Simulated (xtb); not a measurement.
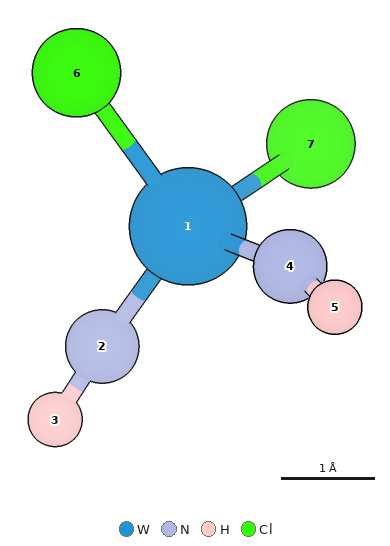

**Figure 1.** The structure as given in the input (ball-and-stick view, seen at a tilt; atoms are numbered from 1 in the order of the input). Sticks mark near contacts.

**Run report: WN2H2Cl2, calculation of the molecule and its ions**

- system: WN2H2Cl2 (W(NH)2Cl2)
- method: GFN2-xTB, ALPB solvent acetonitrile (xtb 6.7.1)

**The input (mol.xyz)**
```
7
W(NH)2Cl2
W     -0.275331     0.062150    -0.184062
N     -0.295235    -0.068007     1.528866
H     -0.101271     0.001327     2.452062
N      1.304872     0.046981    -0.912597
H      2.241445     0.067116    -1.086710
Cl    -1.329945     1.799950    -0.933817
Cl    -1.433774    -1.805216    -1.073796
```

**File xcontrol**
```
$scc
   broydamp=0.05
$end
```

Run as:
```bash
xtb mol.xyz -v --gfn2 --chrg 0 --acc 0.1 --etemp 3000 --input xcontrol --vip --alpb acetonitrile > xtb.out
```

**Output**
```
* xtb version 6.7.1
$$$$$$$$$$$$$$$$$$$$$$$$$$$$$$$$$$$$$$$$$$$$$$$$$$$$$$$$$$$$$$$$$$$$$$$$
 CONSTRAINTS & SCANS: DEBUG SECTION
$$$$$$$$$$$$$$$$$$$$$$$$$$$$$$$$$$$$$$$$$$$$$$$$$$$$$$$$$$$$$$$$$$$$$$$$
   ID    Z sym.   atoms
    1   74 W      1
    2    7 N      2, 4
    3    1 H      3, 5
    4   17 Cl     6, 7
$$$$$$$$$$$$$$$$$$$$$$$$$$$$$$$$$$$$$$$$$$$$$$$$$$$$$$$$$$$$$$$$$$$$$$$$

           -------------------------------------------------
          |                Calculation Setup                |
           -------------------------------------------------

          program call               : xtb mol.xyz -v --gfn2 --chrg 0 --acc 0.1 --etemp 3000 --input xcontrol --vip --alpb acetonitrile
          coordinate file            : mol.xyz
          xtbhome directory          : .
          path for xtb               : [file]
          xcontrol input file        : xcontrol
          omp threads                :                     1

           -------------------------------------------------
          |                 G F N 2 - x T B                 |
           -------------------------------------------------

      * Hamiltonian:
        H0-scaling (s, p, d)           1.850000    2.230000    2.230000
        zeta-weighting                 0.500000
      * Dispersion:
        s8                             2.700000
        a1                             0.520000
        a2                             5.000000
        s9                             5.000000
      * Repulsion:
        kExp                           1.500000    1.000000
        rExp                           1.000000
      * Coulomb:
        alpha                          2.000000
        third order                    shell-resolved
        anisotropic                    true
        a3                             3.000000
        a5                             4.000000
        cn-shift                       1.200000
        cn-exp                         4.000000
        max-rad                        5.000000

      * Solvation model:               ALPB
        Solvent                        acetonitrile
        Parameter file                 internal GFN2-xTB/ALPB
        Dielectric constant                3.7500E+01
        Reference state                gsolv [1 M gas/solution]
        Free energy shift                  5.1987E-03 Eh       3.2622E+00 kcal/mol
        Temperature                        2.9815E+02 K
        Density                            7.8600E-01 kg/L
        Solvent mass                       4.1050E+01 g/mol
        Interaction kernel             P16
        Born radius scaling (c1)           1.7214E+00
        Born radii integrator          GBOBC
        Born offset                        0.0000E+00 a0       0.0000E+00 AA
        H-bond correction              true
        Ion screening                  false
        Surface tension                    1.0000E-05 Eh       1.5569E+01 dyn/cm
        Grid points                               230 per atom

          ...................................................
          :                      SETUP                      :
          :.................................................:
          :  # basis functions                  40          :
          :  # atomic orbitals                  37          :
          :  # shells                           15          :
          :  # electrons                        32          :
          :  max. iterations                   250          :
          :  Hamiltonian                  GFN2-xTB          :
          :  restarted?                      false          :
          :  GBSA solvation                   true          :
          :  PC potential                    false          :
          :  electronic temp.         3000.0000000     K    :
          :  accuracy                    0.1000000          :
          :  -> integral cutoff          0.3500000E+02      :
          :  -> integral neglect         0.1000000E-08      :
          :  -> SCF convergence          0.1000000E-06 Eh   :
          :  -> wf. convergence          0.1000000E-04 e    :
          :  Broyden damping             0.0500000          :
          :  net charge                          0          :
          :  unpaired electrons                  0          :
          ...................................................

 iter      E             dE          RMSdq      gap      omega  full diag
   1     -5.8009530 -0.580095E+01  0.347E+01    0.05       0.0  T
   2    -13.3358160 -0.753486E+01  0.217E+01    0.46       1.0  T
   3    -18.5878034 -0.525199E+01  0.602E+00    2.06       1.0  T
   4    -18.6319482 -0.441448E-01  0.512E+00    2.22       1.0  T
   5    -18.6355382 -0.359005E-02  0.455E+00    2.23       1.0  T
   6    -18.6355361  0.216577E-05  0.114E+00    2.02       1.0  T
   7    -18.6373806 -0.184455E-02  0.982E-01    2.10       1.0  T
   8    -18.6366961  0.684563E-03  0.556E-01    2.02       1.0  T
   9    -18.6381564 -0.146036E-02  0.781E-01    2.10       1.0  T
  10    -18.6381457  0.107495E-04  0.662E-01    2.15       1.0  T
  11    -18.6383149 -0.169206E-03  0.616E-01    2.15       1.0  T
  12    -18.6384893 -0.174401E-03  0.566E-01    2.15       1.0  T
  13    -18.6388380 -0.348727E-03  0.372E-01    2.14       1.0  T
  14    -18.6391144 -0.276395E-03  0.144E-01    2.13       1.0  T
  15    -18.6390756  0.388100E-04  0.136E-01    2.12       1.0  T
  16    -18.6391264 -0.507932E-04  0.105E-01    2.12       1.0  T
  17    -18.6391240  0.236084E-05  0.869E-02    2.14       1.0  T
  18    -18.6391172  0.683598E-05  0.879E-02    2.14       1.0  T
  19    -18.6391474 -0.302686E-04  0.863E-02    2.13       1.0  T
  20    -18.6391510 -0.351204E-05  0.475E-02    2.13       1.0  T
  21    -18.6391555 -0.457046E-05  0.191E-02    2.13       2.0  T
  22    -18.6391559 -0.358956E-06  0.126E-02    2.13       3.0  T
  23    -18.6391561 -0.196202E-06  0.360E-03    2.13      10.5  T
  24    -18.6391561 -0.245955E-07  0.218E-03    2.13      17.4  T
  25    -18.6391561 -0.676451E-08  0.146E-03    2.13      25.8  T
  26    -18.6391561  0.141947E-08  0.256E-03    2.13      14.8  T
  27    -18.6391561 -0.745594E-08  0.541E-04    2.13      69.9  T
  28    -18.6391561  0.509495E-10  0.585E-04    2.13      64.6  T
  29    -18.6391561 -0.238032E-12  0.438E-04    2.13      86.3  T
  30    -18.6391561 -0.775557E-10  0.435E-04    2.13      86.8  T
  31    -18.6391561 -0.593971E-09  0.639E-05    2.13     591.9  T
  32    -18.6391561 -0.369482E-11  0.564E-05    2.13     670.7  T

   *** convergence criteria satisfied after 32 iterations ***

         #    Occupation            Energy/Eh            Energy/eV
      -------------------------------------------------------------
         1        2.0000           -1.1215720             -30.5195
       ...           ...                  ...                  ...
        10        2.0000           -0.4580727             -12.4648
        11        2.0000           -0.4564077             -12.4195
        12        2.0000           -0.4508955             -12.2695
        13        1.9989           -0.4197846             -11.4229
        14        1.9984           -0.4158690             -11.3164
        15        1.9971           -0.4105174             -11.1707
        16        1.9706           -0.3882864             -10.5658 (HOMO)
        17        0.0348           -0.3100048              -8.4357 (LUMO)
        18        0.0002           -0.2617199              -7.1218
        19        0.0001           -0.2522804              -6.8649
        20        0.0000           -0.1920745              -5.2266
        21                         -0.1728377              -4.7032
       ...                                ...                  ...
        37                          0.8558324              23.2884
      -------------------------------------------------------------
                  HL-Gap            0.0782815 Eh            2.1301 eV
             Fermi-level           -0.3483328 Eh           -9.4786 eV

 SCC (total)                   0 d,  0 h,  0 min,  0.009 sec
 SCC setup                      ...        0 min,  0.000 sec (  1.613%)
 Dispersion                     ...        0 min,  0.000 sec (  0.290%)
 classical contributions        ...        0 min,  0.000 sec (  0.055%)
 integral evaluation            ...        0 min,  0.001 sec ( 12.425%)
 iterations                     ...        0 min,  0.006 sec ( 66.796%)
 molecular gradient             ...        0 min,  0.002 sec ( 18.035%)
 printout                       ...        0 min,  0.000 sec (  0.712%)

         :::::::::::::::::::::::::::::::::::::::::::::::::::::
         ::                     SUMMARY                     ::
         :::::::::::::::::::::::::::::::::::::::::::::::::::::
         :: total energy             -18.489946985652 Eh    ::
         :: total w/o Gsasa/hb       -18.481580936553 Eh    ::
         :: gradient norm              0.132753183718 Eh/a0 ::
         :: HOMO-LUMO gap              2.130149329528 eV    ::
         ::.................................................::
         :: HOMO orbital eigv.       -10.565810339847 eV    ::
         :: LUMO orbital eigv.        -8.435661010319 eV    ::
         ::.................................................::
         :: SCC energy               -18.639147086139 Eh    ::
         :: -> isotropic ES            0.021798550319 Eh    ::
         :: -> anisotropic ES          0.001816725503 Eh    ::
         :: -> anisotropic XC          0.006047252759 Eh    ::
         :: -> dispersion             -0.006545069429 Eh    ::
         :: -> Gsolv                  -0.009355841539 Eh    ::
         ::    -> Gelec               -0.000989792440 Eh    ::
         ::    -> Gsasa               -0.010199586513 Eh    ::
         ::    -> Ghb                 -0.003365117337 Eh    ::
         ::    -> Gshift               0.005198654751 Eh    ::
         :: repulsion energy           0.149200100487 Eh    ::
         :: add. restraining           0.000000000000 Eh    ::
         :: total charge               0.000000000012 e     ::
         ::.................................................::
         :: atomisation energy         1.823651934272 Eh    ::
         :::::::::::::::::::::::::::::::::::::::::::::::::::::

           -------------------------------------------------
          |        vertical delta SCC IP calculation        |
           -------------------------------------------------

 iter      E             dE          RMSdq      gap      omega  full diag
   1    -18.1722199 -0.181722E+02  0.286E+00    2.13       0.0  T
   2    -18.1842041 -0.119842E-01  0.251E+00    2.23       1.0  T
   3    -18.2103900 -0.261859E-01  0.196E+00    2.56       1.0  T
   4    -18.2100008  0.389233E-03  0.186E+00    2.55       1.0  T
   5    -18.2129886 -0.298778E-02  0.145E+00    2.69       1.0  T
   6    -18.2109993  0.198928E-02  0.101E+00    2.65       1.0  T
   7    -18.2143137 -0.331444E-02  0.816E-01    2.70       1.0  T
   8    -18.2148081 -0.494357E-03  0.774E-01    2.73       1.0  T
   9    -18.2162104 -0.140228E-02  0.559E-01    2.77       1.0  T
  10    -18.2163797 -0.169355E-03  0.610E-01    2.83       1.0  T
  11    -18.2169341 -0.554389E-03  0.532E-01    2.88       1.0  T
  12    -18.2169514 -0.172871E-04  0.278E-01    2.92       1.0  T
  13    -18.2170768 -0.125453E-03  0.216E-01    2.93       1.0  T
  14    -18.2172532 -0.176319E-03  0.173E-01    2.92       1.0  T
  15    -18.2172748 -0.216632E-04  0.449E-02    2.92       1.0  T
  16    -18.2172755 -0.693623E-06  0.241E-02    2.92       1.6  T
  17    -18.2172775 -0.198755E-05  0.239E-02    2.92       1.6  T
  18    -18.2172786 -0.111836E-05  0.183E-02    2.92       2.1  T
  19    -18.2172787 -0.708438E-07  0.146E-02    2.92       2.6  T
  20    -18.2172789 -0.212430E-06  0.159E-02    2.92       2.4  T
  21    -18.2172793 -0.388468E-06  0.910E-03    2.92       4.2  T
  22    -18.2172795 -0.186356E-06  0.499E-03    2.92       7.6  T
  23    -18.2172796 -0.749347E-07  0.288E-03    2.92      13.1  T
  24    -18.2172796  0.127511E-07  0.312E-03    2.92      12.1  T
  25    -18.2172796 -0.184047E-07  0.255E-03    2.92      14.8  T
  26    -18.2172796  0.432618E-08  0.282E-03    2.92      13.4  T
  27    -18.2172796 -0.162894E-07  0.563E-04    2.92      67.1  T
  28    -18.2172796  0.484292E-09  0.614E-04    2.92      61.6  T
  29    -18.2172796 -0.225182E-09  0.505E-04    2.92      74.9  T
  30    -18.2172796 -0.402878E-10  0.497E-04    2.92      76.1  T
  31    -18.2172796 -0.132640E-08  0.138E-04    2.92     273.8  T
  32    -18.2172796 -0.556639E-10  0.683E-05    2.92     553.7  T
  33    -18.2172796 -0.932943E-11  0.345E-05    2.92    1096.8  T
     SCC iter.                  ...        0 min,  0.006 sec
     gradient                   ...        0 min,  0.002 sec
------------------------------------------------------------------------
empirical IP shift (eV):    4.8455
delta SCC IP (eV):    6.6343
------------------------------------------------------------------------
           -------------------------------------------------
          |                Property Printout                |
           -------------------------------------------------

    * Orbital Energies and Occupations

         #    Occupation            Energy/Eh            Energy/eV
      -------------------------------------------------------------
         1        2.0000           -1.1745297             -31.9606
       ...           ...                  ...                  ...
         4        2.0000           -0.6878330             -18.7169
         5        2.0000           -0.5883195             -16.0090
         6        1.9994           -0.5424996             -14.7622
         7        1.9990           -0.5378851             -14.6366
         8        1.9985           -0.5347440             -14.5511
         9        1.9975           -0.5295183             -14.4089
        10        1.9939           -0.5210132             -14.1775
        11        1.9909           -0.5172781             -14.0759
        12        1.9859           -0.5130488             -13.9608
        13        1.9609           -0.5030897             -13.6898
        14        1.8330           -0.4879558             -13.2780
        15        1.7551           -0.4833935             -13.1538
        16        1.4815           -0.4720534             -12.8452 (HOMO)
        17        0.0044           -0.3647047              -9.9241 (LUMO)
        18        0.0001           -0.3247684              -8.8374
        19        0.0000           -0.3138517              -8.5403
        20                         -0.2575973              -7.0096
        21                         -0.2411236              -6.5613
        22                         -0.0614793              -1.6729
        23                         -0.0612322              -1.6662
        24                         -0.0553874              -1.5072
        25                         -0.0494473              -1.3455
        26                         -0.0471116              -1.2820
        27                         -0.0434147              -1.1814
       ...                                ...                  ...
        37                          0.7620088              20.7353
      -------------------------------------------------------------
                  HL-Gap            0.1073487 Eh            2.9211 eV
             Fermi-level           -0.4444969 Eh          -12.0954 eV

     #   Z          covCN         q      C6AA      α(0)
     1  74 W        3.489     0.751   430.655    45.770
     2   7 N        1.746    -0.302    28.618     7.918
     3   1 H        0.863     0.324     0.645     1.258
     4   7 N        1.746    -0.296    28.449     7.894
     5   1 H        0.863     0.327     0.639     1.252
     6  17 Cl       0.866     0.115    95.766    14.971
     7  17 Cl       0.853     0.081    96.758    15.048

 Mol. C6AA /au·bohr⁶  :       2724.553928
 Mol. C8AA /au·bohr⁸  :     195397.884850
 Mol. α(0) /au        :         94.111035

Wiberg/Mayer (AO) data.
largest (>0.10) Wiberg bond orders for each atom

 ---------------------------------------------------------------------------
     #   Z sym  total        # sym  WBO       # sym  WBO       # sym  WBO
 ---------------------------------------------------------------------------
     1  74 W    7.067 --     2 N    2.042     4 N    2.015     6 Cl   1.526
                             7 Cl   1.338
     2   7 N    3.089 --     1 W    2.042     3 H    0.811
     3   1 H    0.894 --     2 N    0.811
     4   7 N    3.061 --     1 W    2.015     5 H    0.808
     5   1 H    0.892 --     4 N    0.808
     6  17 Cl   1.765 --     1 W    1.526
     7  17 Cl   1.563 --     1 W    1.338
 ---------------------------------------------------------------------------

Topologies differ in total number of bonds
Writing topology from bond orders to xtbtopo.mol

molecular dipole:
                 x           y           z       tot (Debye)
 q only:       -0.137       0.260      -0.160
   full:       -0.915       0.469      -0.645       3.085
molecular quadrupole (traceless):
                xx          xy          yy          xz          yz          zz
 q only:        1.505      -0.294      -3.333      -0.442      -0.131       1.828
  q+dip:        1.848      -1.110      -3.354       0.568      -0.701       1.506
   full:        1.888      -1.102      -3.291       0.695      -0.664       1.403

           -------------------------------------------------
          | TOTAL ENERGY              -18.068070445377 Eh   |
          | GRADIENT NORM               0.165429644390 Eh/α |
          | HOMO-LUMO GAP               2.921106929914 eV   |
           -------------------------------------------------

------------------------------------------------------------------------
 unit  open   action     filename
   10 false : read       xcontrol
   10 false : read       mol.xyz
   10 false : read       xcontrol
   10 false : read       [file]
   10 false : written    charges
   10 false : written    wbo
   10 false : written    xtbtopo.mol
   10 false : written    xtbrestart

------------------------------------------------------------------------
------------------------------------------------------------------------
 total:
 *  cpu-time:     0 d,  0 h,  0 min,  0.023 sec
 * ratio c/w:     1.000 speedup
 SCF:
 *  cpu-time:     0 d,  0 h,  0 min,  0.017 sec
 * ratio c/w:     0.999 speedup
```

**Key numbers**

| quantity | value |
| --- | --- |
| outcome | converged |
| electrons treated | 32 |
| total energy | −18.489947 hartree |
| dispersion energy | −0.006545 hartree |
| solvation energy | −0.009356 hartree |
| basis functions | 40 |
| hardware | 1 thread of Intel Xeon (Granite Rapids), 176 GiB of memory available, shared host |
| peak memory | 0.073 GiB |

**Remarks**

Settings chosen away from the usual ones: method = gfn2-xtb; task = vip; x = {"broyden_damping": 0.05, "accuracy": 0.1, "etemp": 3000}; geo = {"rattle": 0.05}; partner = rattled; sm = ALPB; solvent = acetonitrile. These settings are looser than, or depart from, a standard set-up, so the numbers are not reference values for this system.
